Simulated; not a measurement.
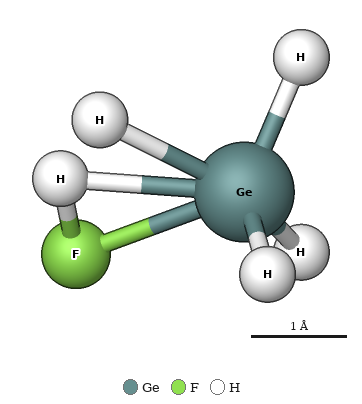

*The structure as given in the input (ball-and-stick view, seen at a tilt). Sticks mark near contacts.*

Bond lengths as drawn: F–Ge 2.06 Å, F–H 1.18 Å and Ge–H 1.53 to 1.94 Å.

# Run report: GeH$_{5}$F, molecular dynamics (part 1 of 3)

System: GeH$_{5}$F.
Method: RKS PBE0/def2-SVP.

It belongs to a series of runs on one base structure; here: dynamics from the highest image of the converged band.

## Input
```yaml
crystal:
  periodic: [false, false, false]
  atoms:
    - { symbol: Ge, position_ang: [-0.134748, -0.029721, -0.075183] }
    - { symbol: F, position_ang: [-0.227962, 0.325999, 1.948911] }
    - { symbol: H, position_ang: [1.377521, -0.12638, 0.201667] }
    - { symbol: H, position_ang: [-0.504207, 1.289788, -0.758008] }
    - { symbol: H, position_ang: [-0.513661, -1.275798, -0.904518] }
    - { symbol: H, position_ang: [-1.790705, -0.228807, 0.689371] }
    - { symbol: H, position_ang: [-1.27604, 0.044917, 1.491159] }
basis:
  gaussian: { orbitals: def2-SVP }
hamiltonian:
  xc: pbe0
md:
  timestep: 0.5
  n_steps: 200
  ensemble: nve
  temperature: 100.0
  initial_velocities: maxwell_boltzmann
  seed: 10924
```

Launch command:
```bash
dft run input.yaml --threads 1 --pin off --max-ram 2048MiB --backend cpu --events-out ev --progress --plain --runs-dir out
```

## Output
```
Engine: dft, aarch64-unknown-linux-gnu
Functional definition: PBE0
  parameter a = 0.25
  parameter kappa = 0.804
  parameter beta = 0.06672455060314922
  exchange = (1 - a)*pbe_x(kappa = kappa, mu = beta*pi^2/3) + a*exact_x
  correlation = pbe_c(beta = beta)
757 factors; integrals over basis functions are off by at most 4.5e-4 eV
mean field evaluation 1: about -59293.9528 eV, gradient 3.0e1 eV
mean field evaluation 2: about -59290.9705 eV, gradient 5.3e1 eV
mean field evaluation 4: about -59295.2630 eV, gradient 1.4e0 eV
mean field evaluation 8: about -59295.2681 eV, gradient 5.9e-3 eV
mean field -59295.26807496 eV, -2179.0609099785 hartree, gradient 1.9e-5 eV, S^2 0.000000; 0 other end points of the search recorded, 0 dependent functions left out
the calculation of the forces begins
reference -59295.26809796 eV, -2179.0609108239 hartree; 23, 23 occupied and 48, 48 virtual orbitals, 757 factors
md step     0: t =     0.00 fs  T =   100.0 K  F+E_penalty+E_count = -59295.26807496 eV  E_kin = 0.064630 eV  conserved = -59295.20344496 eV  (22 SCF iters)
these checks for a lower state are left out or cut short: starts, cluster_reference, orbital_swaps, neighbouring_geometries, increment
757 factors; integrals over basis functions are off by at most 4.5e-4 eV
mean field evaluation 16: about -59295.2666 eV, gradient 8.5e-2 eV
mean field -59295.26659478 eV, -2179.0608555829 hartree, gradient 7.4e-6 eV, S^2 0.000000; 0 other end points of the search recorded, 0 dependent functions left out
the calculation of the forces begins
reference -59295.26661777 eV, -2179.0608564278 hartree; 23, 23 occupied and 48, 48 virtual orbitals, 757 factors
md step     1: t =     0.50 fs  T =    97.7 K  F+E_penalty+E_count = -59295.26659478 eV  E_kin = 0.063167 eV  conserved = -59295.20342760 eV  (28 SCF iters)
[... from here on the SCF iterations and repeated set-up lines of each step are left out, up to the last step ...]
md step     2: t =     1.00 fs  T =    91.9 K  F+E_penalty+E_count = -59295.26278381 eV  E_kin = 0.059393 eV  conserved = -59295.20339065 eV  (28 SCF iters)
md step     3: t =     1.50 fs  T =    83.4 K  F+E_penalty+E_count = -59295.25721545 eV  E_kin = 0.053875 eV  conserved = -59295.20334020 eV  (28 SCF iters)
md step     4: t =     2.00 fs  T =    73.3 K  F+E_penalty+E_count = -59295.25068239 eV  E_kin = 0.047399 eV  conserved = -59295.20328372 eV  (28 SCF iters)
md step     5: t =     2.50 fs  T =    63.2 K  F+E_penalty+E_count = -59295.24407895 eV  E_kin = 0.040850 eV  conserved = -59295.20322851 eV  (28 SCF iters)
md step     6: t =     3.00 fs  T =    54.3 K  F+E_penalty+E_count = -59295.23828372 eV  E_kin = 0.035103 eV  conserved = -59295.20318110 eV  (28 SCF iters)
md step     7: t =     3.50 fs  T =    47.8 K  F+E_penalty+E_count = -59295.23405275 eV  E_kin = 0.030906 eV  conserved = -59295.20314695 eV  (23 SCF iters)
md step     8: t =     4.00 fs  T =    44.6 K  F+E_penalty+E_count = -59295.23193130 eV  E_kin = 0.028801 eV  conserved = -59295.20312991 eV  (23 SCF iters)
md step     9: t =     4.50 fs  T =    45.0 K  F+E_penalty+E_count = -59295.23219169 eV  E_kin = 0.029060 eV  conserved = -59295.20313140 eV  (23 SCF iters)
md step    10: t =     5.00 fs  T =    49.0 K  F+E_penalty+E_count = -59295.23480588 eV  E_kin = 0.031654 eV  conserved = -59295.20315167 eV  (23 SCF iters)
md step    11: t =     5.50 fs  T =    56.1 K  F+E_penalty+E_count = -59295.23945220 eV  E_kin = 0.036265 eV  conserved = -59295.20318735 eV  (23 SCF iters)
md step    12: t =     6.00 fs  T =    65.5 K  F+E_penalty+E_count = -59295.24556553 eV  E_kin = 0.042332 eV  conserved = -59295.20323303 eV  (23 SCF iters)
md step    13: t =     6.50 fs  T =    76.0 K  F+E_penalty+E_count = -59295.25242346 eV  E_kin = 0.049142 eV  conserved = -59295.20328181 eV  (23 SCF iters)
md step    14: t =     7.00 fs  T =    86.5 K  F+E_penalty+E_count = -59295.25926138 eV  E_kin = 0.055936 eV  conserved = -59295.20332525 eV  (28 SCF iters)
md step    15: t =     7.50 fs  T =    96.0 K  F+E_penalty+E_count = -59295.26540666 eV  E_kin = 0.062052 eV  conserved = -59295.20335470 eV  (28 SCF iters)
md step    16: t =     8.00 fs  T =   103.7 K  F+E_penalty+E_count = -59295.27041454 eV  E_kin = 0.067052 eV  conserved = -59295.20336292 eV  (28 SCF iters)
md step    17: t =     8.50 fs  T =   109.6 K  F+E_penalty+E_count = -59295.27418502 eV  E_kin = 0.070840 eV  conserved = -59295.20334459 eV  (24 SCF iters)
md step    18: t =     9.00 fs  T =   114.1 K  F+E_penalty+E_count = -59295.27704133 eV  E_kin = 0.073743 eV  conserved = -59295.20329863 eV  (28 SCF iters)
md step    19: t =     9.50 fs  T =   118.4 K  F+E_penalty+E_count = -59295.27974412 eV  E_kin = 0.076515 eV  conserved = -59295.20322901 eV  (28 SCF iters)
md step    20: t =    10.00 fs  T =   124.2 K  F+E_penalty+E_count = -59295.28342453 eV  E_kin = 0.080279 eV  conserved = -59295.20314585 eV  (28 SCF iters)
md step    21: t =    10.50 fs  T =   133.6 K  F+E_penalty+E_count = -59295.28942651 eV  E_kin = 0.086362 eV  conserved = -59295.20306413 eV  (28 SCF iters)
md step    22: t =    11.00 fs  T =   148.6 K  F+E_penalty+E_count = -59295.29907321 eV  E_kin = 0.096071 eV  conserved = -59295.20300178 eV  (28 SCF iters)
md step    23: t =    11.50 fs  T =   170.8 K  F+E_penalty+E_count = -59295.31339515 eV  E_kin = 0.110420 eV  conserved = -59295.20297513 eV  (28 SCF iters)
md step    24: t =    12.00 fs  T =   201.0 K  F+E_penalty+E_count = -59295.33288750 eV  E_kin = 0.129894 eV  conserved = -59295.20299371 eV  (28 SCF iters)
md step    25: t =    12.50 fs  T =   238.8 K  F+E_penalty+E_count = -59295.35737743 eV  E_kin = 0.154322 eV  conserved = -59295.20305496 eV  (28 SCF iters)
md step    26: t =    13.00 fs  T =   283.1 K  F+E_penalty+E_count = -59295.38607709 eV  E_kin = 0.182935 eV  conserved = -59295.20314160 eV  (27 SCF iters)
md step    27: t =    13.50 fs  T =   332.1 K  F+E_penalty+E_count = -59295.41785514 eV  E_kin = 0.214631 eV  conserved = -59295.20322430 eV  (27 SCF iters)
md step    28: t =    14.00 fs  T =   384.3 K  F+E_penalty+E_count = -59295.45167588 eV  E_kin = 0.248403 eV  conserved = -59295.20327263 eV  (27 SCF iters)
md step    29: t =    14.50 fs  T =   439.1 K  F+E_penalty+E_count = -59295.48703738 eV  E_kin = 0.283766 eV  conserved = -59295.20327159 eV  (27 SCF iters)
md step    30: t =    15.00 fs  T =   496.6 K  F+E_penalty+E_count = -59295.52415837 eV  E_kin = 0.320922 eV  conserved = -59295.20323610 eV  (27 SCF iters)
md step    31: t =    15.50 fs  T =   557.8 K  F+E_penalty+E_count = -59295.56372127 eV  E_kin = 0.360515 eV  conserved = -59295.20320645 eV  (27 SCF iters)
md step    32: t =    16.00 fs  T =   623.6 K  F+E_penalty+E_count = -59295.60625768 eV  E_kin = 0.403037 eV  conserved = -59295.20322060 eV  (27 SCF iters)
md step    33: t =    16.50 fs  T =   693.7 K  F+E_penalty+E_count = -59295.65159455 eV  E_kin = 0.448313 eV  conserved = -59295.20328177 eV  (27 SCF iters)
md step    34: t =    17.00 fs  T =   766.6 K  F+E_penalty+E_count = -59295.69882808 eV  E_kin = 0.495476 eV  conserved = -59295.20335226 eV  (27 SCF iters)
md step    35: t =    17.50 fs  T =   841.0 K  F+E_penalty+E_count = -59295.74690209 eV  E_kin = 0.543520 eV  conserved = -59295.20338180 eV  (24 SCF iters)
md step    36: t =    18.00 fs  T =   916.0 K  F+E_penalty+E_count = -59295.79537401 eV  E_kin = 0.592030 eV  conserved = -59295.20334435 eV  (27 SCF iters)
md step    37: t =    18.50 fs  T =   992.7 K  F+E_penalty+E_count = -59295.84482618 eV  E_kin = 0.641573 eV  conserved = -59295.20325312 eV  (27 SCF iters)
md step    38: t =    19.00 fs  T =  1073.1 K  F+E_penalty+E_count = -59295.89667905 eV  E_kin = 0.693529 eV  conserved = -59295.20315052 eV  (27 SCF iters)
md step    39: t =    19.50 fs  T =  1159.6 K  F+E_penalty+E_count = -59295.95254271 eV  E_kin = 0.749456 eV  conserved = -59295.20308661 eV  (28 SCF iters)
md step    40: t =    20.00 fs  T =  1253.8 K  F+E_penalty+E_count = -59296.01343611 eV  E_kin = 0.810337 eV  conserved = -59295.20309903 eV  (28 SCF iters)
md step    41: t =    20.50 fs  T =  1355.4 K  F+E_penalty+E_count = -59296.07919962 eV  E_kin = 0.876001 eV  conserved = -59295.20319845 eV  (27 SCF iters)
md step    42: t =    21.00 fs  T =  1462.1 K  F+E_penalty+E_count = -59296.14834048 eV  E_kin = 0.944981 eV  conserved = -59295.20335977 eV  (27 SCF iters)
md step    43: t =    21.50 fs  T =  1570.3 K  F+E_penalty+E_count = -59296.21844050 eV  E_kin = 1.014916 eV  conserved = -59295.20352460 eV  (27 SCF iters)
md step    44: t =    22.00 fs  T =  1676.4 K  F+E_penalty+E_count = -59296.28707179 eV  E_kin = 1.083450 eV  conserved = -59295.20362179 eV  (27 SCF iters)
md step    45: t =    22.50 fs  T =  1778.2 K  F+E_penalty+E_count = -59296.35286802 eV  E_kin = 1.149257 eV  conserved = -59295.20361084 eV  (27 SCF iters)
md step    46: t =    23.00 fs  T =  1876.2 K  F+E_penalty+E_count = -59296.41608762 eV  E_kin = 1.212563 eV  conserved = -59295.20352441 eV  (27 SCF iters)
md step    47: t =    23.50 fs  T =  1972.2 K  F+E_penalty+E_count = -59296.47807349 eV  E_kin = 1.274613 eV  conserved = -59295.20346033 eV  (27 SCF iters)
md step    48: t =    24.00 fs  T =  2067.6 K  F+E_penalty+E_count = -59296.53978536 eV  E_kin = 1.336283 eV  conserved = -59295.20350191 eV  (27 SCF iters)
md step    49: t =    24.50 fs  T =  2161.4 K  F+E_penalty+E_count = -59296.60057754 eV  E_kin = 1.396940 eV  conserved = -59295.20363708 eV  (27 SCF iters)
md step    50: t =    25.00 fs  T =  2250.7 K  F+E_penalty+E_count = -59296.65838818 eV  E_kin = 1.454620 eV  conserved = -59295.20376779 eV  (27 SCF iters)
md step    51: t =    25.50 fs  T =  2332.4 K  F+E_penalty+E_count = -59296.71120428 eV  E_kin = 1.507404 eV  conserved = -59295.20380005 eV  (27 SCF iters)
md step    52: t =    26.00 fs  T =  2405.7 K  F+E_penalty+E_count = -59296.75849172 eV  E_kin = 1.554775 eV  conserved = -59295.20371705 eV  (27 SCF iters)
md step    53: t =    26.50 fs  T =  2472.4 K  F+E_penalty+E_count = -59296.80148827 eV  E_kin = 1.597909 eV  conserved = -59295.20357918 eV  (24 SCF iters)
md step    54: t =    27.00 fs  T =  2535.7 K  F+E_penalty+E_count = -59296.84232216 eV  E_kin = 1.638848 eV  conserved = -59295.20347461 eV  (26 SCF iters)
md step    55: t =    27.50 fs  T =  2598.2 K  F+E_penalty+E_count = -59296.88266207 eV  E_kin = 1.679190 eV  conserved = -59295.20347256 eV  (27 SCF iters)
md step    56: t =    28.00 fs  T =  2659.8 K  F+E_penalty+E_count = -59296.92263321 eV  E_kin = 1.719039 eV  conserved = -59295.20359374 eV  (27 SCF iters)
md step    57: t =    28.50 fs  T =  2718.0 K  F+E_penalty+E_count = -59296.96045490 eV  E_kin = 1.756645 eV  conserved = -59295.20380996 eV  (26 SCF iters)
md step    58: t =    29.00 fs  T =  2767.9 K  F+E_penalty+E_count = -59296.99290883 eV  E_kin = 1.788863 eV  conserved = -59295.20404584 eV  (27 SCF iters)
md step    59: t =    29.50 fs  T =  2804.1 K  F+E_penalty+E_count = -59297.01652265 eV  E_kin = 1.812315 eV  conserved = -59295.20420780 eV  (27 SCF iters)
md step    60: t =    30.00 fs  T =  2823.4 K  F+E_penalty+E_count = -59297.02900682 eV  E_kin = 1.824774 eV  conserved = -59295.20423292 eV  (27 SCF iters)
md step    61: t =    30.50 fs  T =  2825.4 K  F+E_penalty+E_count = -59297.03017802 eV  E_kin = 1.826037 eV  conserved = -59295.20414151 eV  (27 SCF iters)
md step    62: t =    31.00 fs  T =  2812.3 K  F+E_penalty+E_count = -59297.02161333 eV  E_kin = 1.817577 eV  conserved = -59295.20403667 eV  (27 SCF iters)
md step    63: t =    31.50 fs  T =  2786.7 K  F+E_penalty+E_count = -59297.00506655 eV  E_kin = 1.801037 eV  conserved = -59295.20402940 eV  (27 SCF iters)
md step    64: t =    32.00 fs  T =  2749.0 K  F+E_penalty+E_count = -59296.98083166 eV  E_kin = 1.776698 eV  conserved = -59295.20413387 eV  (27 SCF iters)
md step    65: t =    32.50 fs  T =  2697.3 K  F+E_penalty+E_count = -59296.94753831 eV  E_kin = 1.743283 eV  conserved = -59295.20425573 eV  (22 SCF iters)
md step    66: t =    33.00 fs  T =  2629.2 K  F+E_penalty+E_count = -59296.90355031 eV  E_kin = 1.699267 eV  conserved = -59295.20428299 eV  (22 SCF iters)
md step    67: t =    33.50 fs  T =  2544.4 K  F+E_penalty+E_count = -59296.84865311 eV  E_kin = 1.644478 eV  conserved = -59295.20417527 eV  (22 SCF iters)
md step    68: t =    34.00 fs  T =  2445.8 K  F+E_penalty+E_count = -59296.78469458 eV  E_kin = 1.580719 eV  conserved = -59295.20397576 eV  (22 SCF iters)
md step    69: t =    34.50 fs  T =  2338.2 K  F+E_penalty+E_count = -59296.71495847 eV  E_kin = 1.511194 eV  conserved = -59295.20376478 eV  (22 SCF iters)
md step    70: t =    35.00 fs  T =  2227.0 K  F+E_penalty+E_count = -59296.64292979 eV  E_kin = 1.439319 eV  conserved = -59295.20361058 eV  (22 SCF iters)
md step    71: t =    35.50 fs  T =  2116.2 K  F+E_penalty+E_count = -59296.57121093 eV  E_kin = 1.367668 eV  conserved = -59295.20354259 eV  (22 SCF iters)
md step    72: t =    36.00 fs  T =  2007.6 K  F+E_penalty+E_count = -59296.50103950 eV  E_kin = 1.297494 eV  conserved = -59295.20354550 eV  (22 SCF iters)
md step    73: t =    36.50 fs  T =  1901.6 K  F+E_penalty+E_count = -59296.43254443 eV  E_kin = 1.228983 eV  conserved = -59295.20356116 eV  (21 SCF iters)
md step    74: t =    37.00 fs  T =  1798.2 K  F+E_penalty+E_count = -59296.36566453 eV  E_kin = 1.162152 eV  conserved = -59295.20351206 eV  (22 SCF iters)
md step    75: t =    37.50 fs  T =  1698.9 K  F+E_penalty+E_count = -59296.30134703 eV  E_kin = 1.098002 eV  conserved = -59295.20334547 eV  (23 SCF iters)
md step    76: t =    38.00 fs  T =  1608.0 K  F+E_penalty+E_count = -59296.24232036 eV  E_kin = 1.039236 eV  conserved = -59295.20308469 eV  (23 SCF iters)
md step    77: t =    38.50 fs  T =  1531.6 K  F+E_penalty+E_count = -59296.19269545 eV  E_kin = 0.989859 eV  conserved = -59295.20283596 eV  (23 SCF iters)
md step    78: t =    39.00 fs  T =  1475.5 K  F+E_penalty+E_count = -59296.15633532 eV  E_kin = 0.953616 eV  conserved = -59295.20271922 eV  (23 SCF iters)
md step    79: t =    39.50 fs  T =  1442.5 K  F+E_penalty+E_count = -59296.13507985 eV  E_kin = 0.932318 eV  conserved = -59295.20276235 eV  (23 SCF iters)
md step    80: t =    40.00 fs  T =  1431.9 K  F+E_penalty+E_count = -59296.12833011 eV  E_kin = 0.925450 eV  conserved = -59295.20288025 eV  (23 SCF iters)
md step    81: t =    40.50 fs  T =  1441.0 K  F+E_penalty+E_count = -59296.13430123 eV  E_kin = 0.931341 eV  conserved = -59295.20296029 eV  (23 SCF iters)
md step    82: t =    41.00 fs  T =  1468.0 K  F+E_penalty+E_count = -59296.15171920 eV  E_kin = 0.948764 eV  conserved = -59295.20295506 eV  (23 SCF iters)
md step    83: t =    41.50 fs  T =  1512.7 K  F+E_penalty+E_count = -59296.18057202 eV  E_kin = 0.977670 eV  conserved = -59295.20290194 eV  (23 SCF iters)
md step    84: t =    42.00 fs  T =  1576.2 K  F+E_penalty+E_count = -59296.22158084 eV  E_kin = 1.018702 eV  conserved = -59295.20287869 eV  (22 SCF iters)
md step    85: t =    42.50 fs  T =  1658.8 K  F+E_penalty+E_count = -59296.27501088 eV  E_kin = 1.072059 eV  conserved = -59295.20295213 eV  (22 SCF iters)
md step    86: t =    43.00 fs  T =  1758.4 K  F+E_penalty+E_count = -59296.33961633 eV  E_kin = 1.136469 eV  conserved = -59295.20314758 eV  (22 SCF iters)
md step    87: t =    43.50 fs  T =  1870.3 K  F+E_penalty+E_count = -59296.41222656 eV  E_kin = 1.208787 eV  conserved = -59295.20344004 eV  (22 SCF iters)
md step    88: t =    44.00 fs  T =  1987.3 K  F+E_penalty+E_count = -59296.48814145 eV  E_kin = 1.284385 eV  conserved = -59295.20375664 eV  (26 SCF iters)
md step    89: t =    44.50 fs  T =  2101.6 K  F+E_penalty+E_count = -59296.56226287 eV  E_kin = 1.358256 eV  conserved = -59295.20400684 eV  (26 SCF iters)
md step    90: t =    45.00 fs  T =  2207.1 K  F+E_penalty+E_count = -59296.63056191 eV  E_kin = 1.426450 eV  conserved = -59295.20411232 eV  (25 SCF iters)
md step    91: t =    45.50 fs  T =  2301.0 K  F+E_penalty+E_count = -59296.69122480 eV  E_kin = 1.487153 eV  conserved = -59295.20407200 eV  (22 SCF iters)
md step    92: t =    46.00 fs  T =  2383.8 K  F+E_penalty+E_count = -59296.74462679 eV  E_kin = 1.540650 eV  conserved = -59295.20397688 eV  (25 SCF iters)
md step    93: t =    46.50 fs  T =  2457.1 K  F+E_penalty+E_count = -59296.79194123 eV  E_kin = 1.587994 eV  conserved = -59295.20394738 eV  (25 SCF iters)
md step    94: t =    47.00 fs  T =  2521.0 K  F+E_penalty+E_count = -59296.83335593 eV  E_kin = 1.629329 eV  conserved = -59295.20402647 eV  (27 SCF iters)
md step    95: t =    47.50 fs  T =  2573.6 K  F+E_penalty+E_count = -59296.86744617 eV  E_kin = 1.663304 eV  conserved = -59295.20414174 eV  (22 SCF iters)
md step    96: t =    48.00 fs  T =  2611.9 K  F+E_penalty+E_count = -59296.89223784 eV  E_kin = 1.688056 eV  conserved = -59295.20418158 eV  (22 SCF iters)
md step    97: t =    48.50 fs  T =  2634.7 K  F+E_penalty+E_count = -59296.90688331 eV  E_kin = 1.702790 eV  conserved = -59295.20409290 eV  (22 SCF iters)
md step    98: t =    49.00 fs  T =  2643.7 K  F+E_penalty+E_count = -59296.91250478 eV  E_kin = 1.708596 eV  conserved = -59295.20390887 eV  (22 SCF iters)
md step    99: t =    49.50 fs  T =  2642.8 K  F+E_penalty+E_count = -59296.91173194 eV  E_kin = 1.708022 eV  conserved = -59295.20371002 eV  (22 SCF iters)
md step   100: t =    50.00 fs  T =  2636.4 K  F+E_penalty+E_count = -59296.90746730 eV  E_kin = 1.703892 eV  conserved = -59295.20357535 eV  (22 SCF iters)
md step   101: t =    50.50 fs  T =  2627.4 K  F+E_penalty+E_count = -59296.90165920 eV  E_kin = 1.698113 eV  conserved = -59295.20354605 eV  (22 SCF iters)
md step   102: t =    51.00 fs  T =  2616.5 K  F+E_penalty+E_count = -59296.89463188 eV  E_kin = 1.691015 eV  conserved = -59295.20361692 eV  (22 SCF iters)
md step   103: t =    51.50 fs  T =  2601.6 K  F+E_penalty+E_count = -59296.88517321 eV  E_kin = 1.681437 eV  conserved = -59295.20373650 eV  (22 SCF iters)
md step   104: t =    52.00 fs  T =  2580.1 K  F+E_penalty+E_count = -59296.87135660 eV  E_kin = 1.667533 eV  conserved = -59295.20382406 eV  (22 SCF iters)
md step   105: t =    52.50 fs  T =  2549.9 K  F+E_penalty+E_count = -59296.85179810 eV  E_kin = 1.647989 eV  conserved = -59295.20380899 eV  (23 SCF iters)
md step   106: t =    53.00 fs  T =  2511.3 K  F+E_penalty+E_count = -59296.82671378 eV  E_kin = 1.623030 eV  conserved = -59295.20368424 eV  (23 SCF iters)
md step   107: t =    53.50 fs  T =  2467.0 K  F+E_penalty+E_count = -59296.79798081 eV  E_kin = 1.594451 eV  conserved = -59295.20352937 eV  (22 SCF iters)
```

Run time: the PBE0/def2-SVP dynamics run behind this (7 atoms in its input) needed 5 min of wall time on one thread of Arm Neoverse V2, with a peak memory of 0.13 GiB. The host was shared, so the time is rough. The program was a development build.
